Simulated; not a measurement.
# Calculations on Si2H7F

## 1. Relaxation

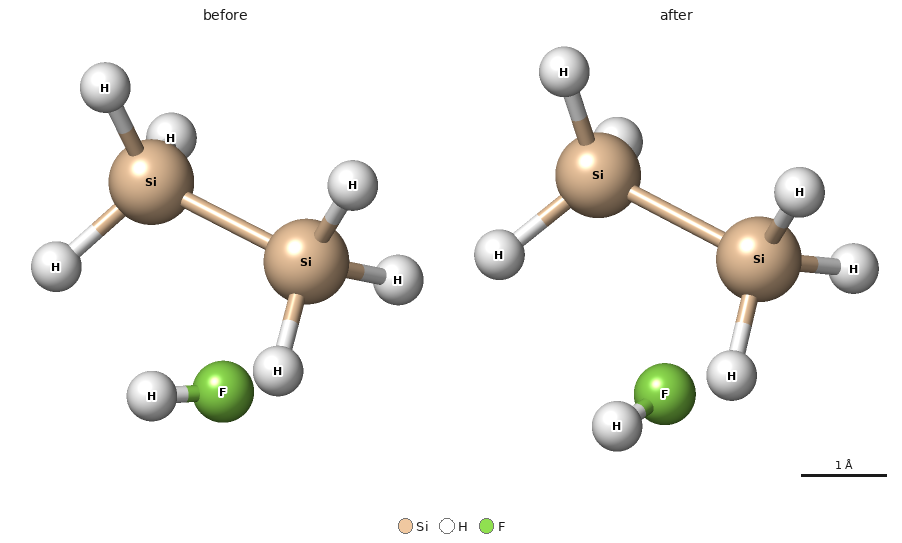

The structure of Si$_{2}$H$_{7}$F before (left) and after (right) a relaxation, at one scale.

Style: ball-and-stick. Shown at a tilt.

The run was meant to prepare an end point of a later path (reaction) calculation, from a guessed geometry; whether the relaxed structure still is that end point isn't judged here.

All numbers below come from an electronic-structure code, RKS PBE-D4/6-31G*. (no spin polarisation; force threshold 0.03 eV/Å; at most 50 steps)

What changed between the two?

Answer. An H atom moves most after the best rigid fit: 0.40 Å. By element the largest moves are H 0.40 Å, F 0.23 Å, Si 0.10 Å. Near-neighbour distances that change, for instance: Si–Si 2.258 → 2.355 Å, H–Si 1.513 → 1.505 Å, F–H 0.938 → 0.945 Å. After 11 accepted moves (13 points after the start) the energy has fallen by 8.98 kJ/mol. Largest force component: 1.2 eV/Å at the start, 0.00074 eV/Å at the end. The line search rejected the trial steps at points 7, 9 of the run, counted from 0. The forces were under the threshold at step 6 (counted from 0), but the run went on from there. Cost: 24 s on 1 thread of Arm Neoverse V2, with other jobs on the host, peak memory 0.12 GiB.

## 2. Relaxation

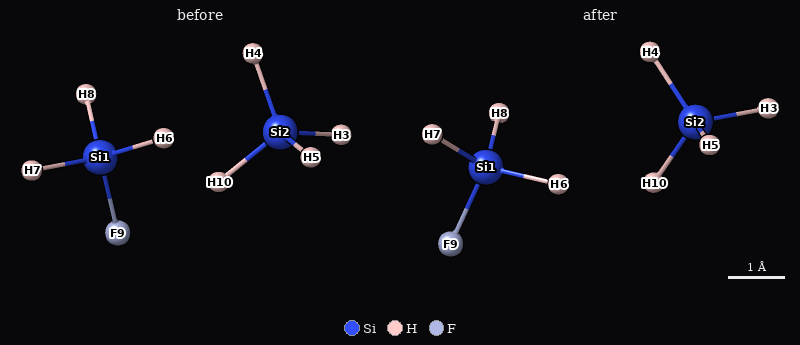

The structure of Si$_{2}$H$_{7}$F before (left) and after (right) a relaxation, at one scale.

A ball-and-stick model, seen at a tilt.

The run was meant to prepare an end point of a later path (reaction) calculation, from a guessed geometry; whether the relaxed structure still is that end point isn't judged here.

The calculation used an electronic-structure code, RKS PBE-D4/6-31G*.

Input
```yaml
crystal:
  periodic: [false, false, false]
  atoms:
    - { symbol: Si, position_ang: [-0.382744, 0.184904, -0.445025] }
    - { symbol: Si, position_ang: [-0.239979, -0.197309, 2.958692] }
    - { symbol: H, position_ang: [-0.753674, -0.699867, 4.276404] }
    - { symbol: H, position_ang: [0.870651, -1.094011, 2.496692] }
    - { symbol: H, position_ang: [0.292345, 1.194184, 3.13875] }
    - { symbol: H, position_ang: [0.602804, 0.903554, 0.432779] }
    - { symbol: H, position_ang: [-0.221386, 0.693664, -1.852152] }
    - { symbol: H, position_ang: [-0.11949, -1.29589, -0.411703] }
    - { symbol: F, position_ang: [-1.892102, 0.490214, 0.026002] }
    - { symbol: H, position_ang: [-1.332024, -0.179445, 1.967962] }
basis:
  gaussian: { orbitals: "6-31G*" }
hamiltonian:
  xc: pbe
  dispersion: d4
relax:
  f_tol: 0.03
  max_steps: 50
```

Launched with:
```bash
dft run input.yaml --threads 1 --pin off --max-ram 2048MiB --backend cpu --events-out ev --progress --plain --runs-dir out
```

Q: Describe what moved and what it gained.

A: Over 17 accepted moves (20 points after the start) the energy falls by 0.143 eV. Largest force component: 0.63 eV/Å at the start, 0.01 eV/Å at the end. The line search rejected the trial steps at points 2, 10, 16 of the run, counted from 0. The forces were under the threshold at step 6 (counted from 0), but the run went on from there. The atom that moves furthest after the best rigid fit is F9 (1.27 Å). Largest moves by element: F 1.27 Å, H 0.84 Å, Si 0.35 Å. Near-neighbour distances that change, for instance: Si1–Si2 3.428 → 4.061 Å, Si2–H10 1.475 → 1.498 Å, Si1–F9 1.610 → 1.626 Å, Si1–H6 1.503 → 1.498 Å. The run took 33 s on 1 thread of Arm Neoverse V2, with other jobs on the host, peak memory 0.12 GiB.

## 3. Path

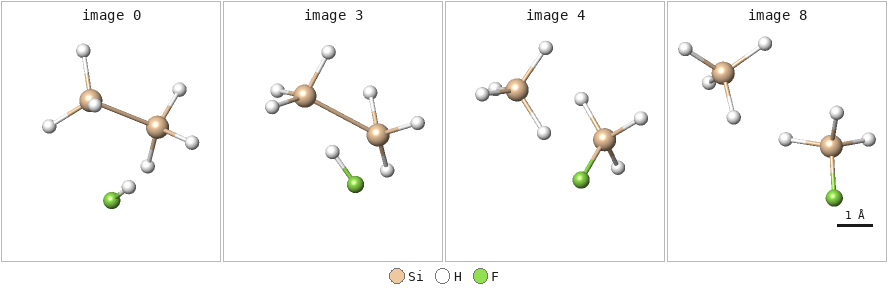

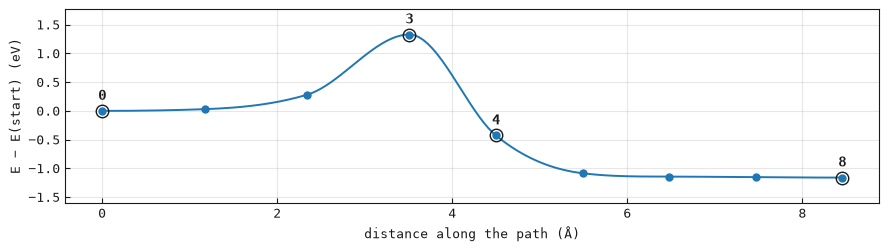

A nudged-elastic-band calculation for Si2H7F, made up at the start of Si₂H₆ and HF. Images are numbered from 0 (start) to 8 (end). The picture is a ball-and-stick view, seen at a tilt.

These are results of RKS PBE-D4/6-31G*, not measurements. Set-up: 7 movable images; climbing image; force threshold 0.05 eV/Å; iteration limit 60; starting path through a guess of the saddle point.

### What happens along the path, and what is the barrier?

Breaking: F–H (0.95 → 4.06 Å), Si–Si (2.35 → 4.06 Å). Forming: F–Si (3.06 → 1.63 Å), H–Si (3.08 → 1.50 Å). Forward barrier 1.33 eV, backward barrier 2.49 eV, with image 3 at the top; the reaction energy is −1.16 eV. The band converged in 20 iterations. The largest component of the band force went from 24 to 0.03 eV/Å. The climbing image converged on the top of the path. Its vibrational analysis gives one imaginary mode (907i cm⁻¹), as a transition state must have.

Limits of the set-up: the start holds two separate molecules, 2.6 Å apart at their closest, whose relative position is a soft coordinate.
